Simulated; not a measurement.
# C₂H₇BS···CH₄: what the fields show

```yaml
atoms:
  - { symbol: B, position_ang: [-0.0522, -1.1317, -0.4065] }
  - { symbol: C, position_ang: [-0.0802, 2.5268, 0.1647] }
  - { symbol: C, position_ang: [-1.4403, -1.3700, 0.2824] }
  - { symbol: C, position_ang: [1.2660, -1.0171, 0.4317] }
  - { symbol: H, position_ang: [-0.3572, 1.9585, -0.7229] }
  - { symbol: S, position_ang: [-0.0580, -1.0256, -2.2004] }
  - { symbol: H, position_ang: [-0.3102, 3.5806, 0.0090] }
  - { symbol: H, position_ang: [-0.6398, 2.1586, 1.0245] }
  - { symbol: H, position_ang: [0.9874, 2.4117, 0.3512] }
  - { symbol: H, position_ang: [-1.7116, -0.4664, 0.8419] }
  - { symbol: H, position_ang: [-1.3708, -2.1698, 1.0272] }
  - { symbol: H, position_ang: [-2.2631, -1.5984, -0.3971] }
  - { symbol: H, position_ang: [2.1089, -0.5645, -0.0934] }
  - { symbol: H, position_ang: [1.1006, -0.4723, 1.3659] }
  - { symbol: H, position_ang: [1.5712, -2.0302, 0.7248] }
  - { symbol: H, position_ang: [1.2495, -0.7901, -2.4028] }
```

The product side of a reaction path; geometry: PBE0-D4/def2-TZVP.

Computed with RKS PBE0-D4/def2-TZVPP.

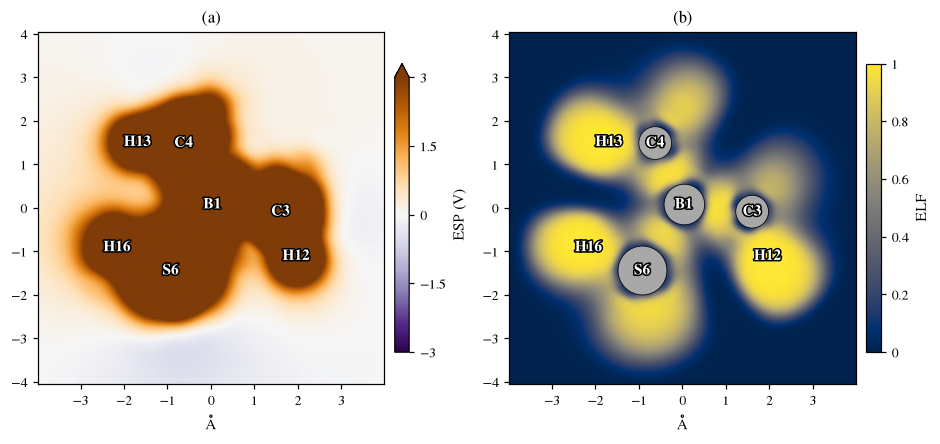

Figure 1. (a) molecular electrostatic potential; (b) electron localisation function on the plane of atoms B1, S6 and H16. Grey discs cover the atomic cores in the ELF map.

### Describe what can be read from this map.

The plane passes through B, C, S and H nuclei. C–B (1.57 Å): the ELF peaks at about 0.95 between the atoms (localised, covalent bonding). B–S (1.80 Å): the ELF peaks at about 0.95 between the atoms; localised, covalent bonding. C–H (1.09 Å): the ELF climbs to about 1 towards the hydrogen, as it does in any bond to H (an ordinary covalent bond to hydrogen). S–H (1.34 Å): the ELF climbs to about 1 towards the hydrogen. The ELF also peaks beside S6, away from the bonds: lone-pair regions. Outside the dense part of the complex the potential is most negative (−0.6 V) near S6.

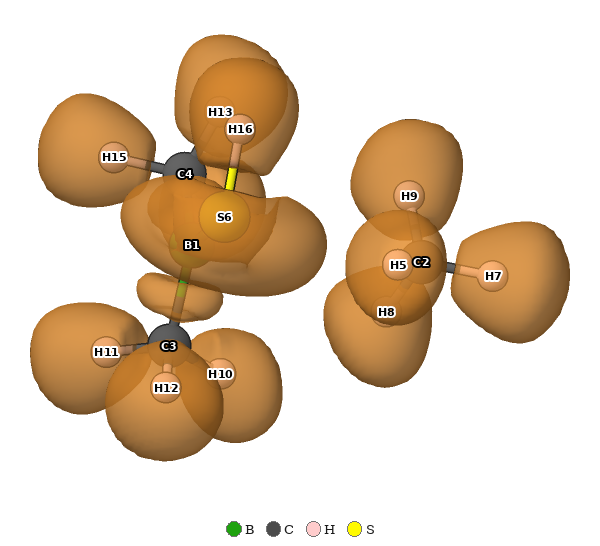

Figure 2. Isosurface of the electron localisation function at 0.8 (orange), seen at a tilt. Only the valence region is drawn (cores and ρ < 0.01 e/Å³ removed).

### Where are the electrons localised?

The ELF exceeds this value in two regions between bonded B–C atoms (shared pairs), eleven regions around hydrogen nuclei and one region on S in which the atom's valence shell and bonds are merged.


B1···H5 (3.12 Å): the ELF dips to about 0 between them: a weak contact between the two molecules.

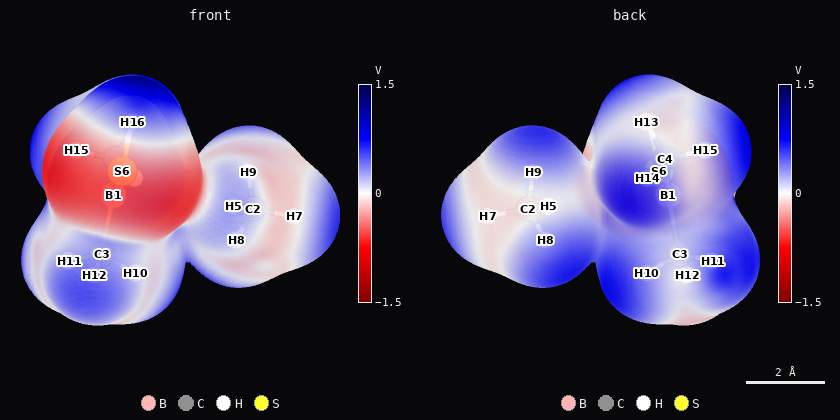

Figure 3. The electrostatic potential painted on the density surface at 0.002 e/bohr³, seen from the front and from behind; the colour scale runs from red (negative) to blue (positive).

### Describe the electrostatic potential map.

The most negative region (about −0.7 V) lies over S6, the most positive (about +1.3 V) over H16.

Run time: the PBE0-D4/def2-TZVPP run behind this (16 atoms in its input) took 2.3 s of wall time on 8 threads of Arm Neoverse V2. Launch command: `dft run in.yaml --threads 8 --pin off --events-out ev --progress --plain --max-ram 19148MiB`. The host was shared with other jobs. The program was a development build.
